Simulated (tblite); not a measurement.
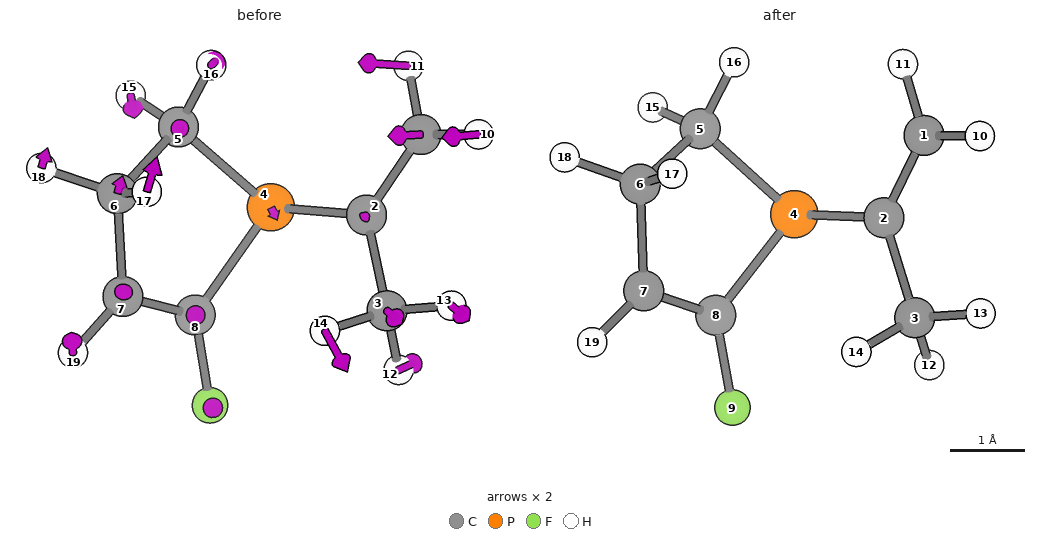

The structure of C$_{7}$H$_{10}$FP before (left) and after (right) a relaxation, at one scale. The purple arrows give the displacements, 2 times their true length.

The picture is a ball-and-stick view, seen at a tilt.

These are results of GFN2-xTB geometry optimisation, gas phase in tblite, not measurements. 

### Summarise the run.

Over 100 geometry steps the energy falls by 2.39 kcal/mol. The largest move after the best rigid fit is that of H11, 0.54 Å. Largest moves by element: H 0.54 Å, C 0.34 Å, F 0.29 Å, P 0.10 Å. Some distances before and after: C1–C2 1.346 → 1.326 Å, C2–P4 1.865 → 1.847 Å, C2–C3 1.515 → 1.497 Å, C1–H11 1.091 → 1.078 Å. Bond angles that change, for instance: C3–C2–P4 121.1° → 116.1°, P4–C8–F9 124.3° → 120.1°, C2–P4–C8 101.4° → 97.3°. Cost: 0.65 s on 1 thread of Arm Neoverse V2 (shared host).
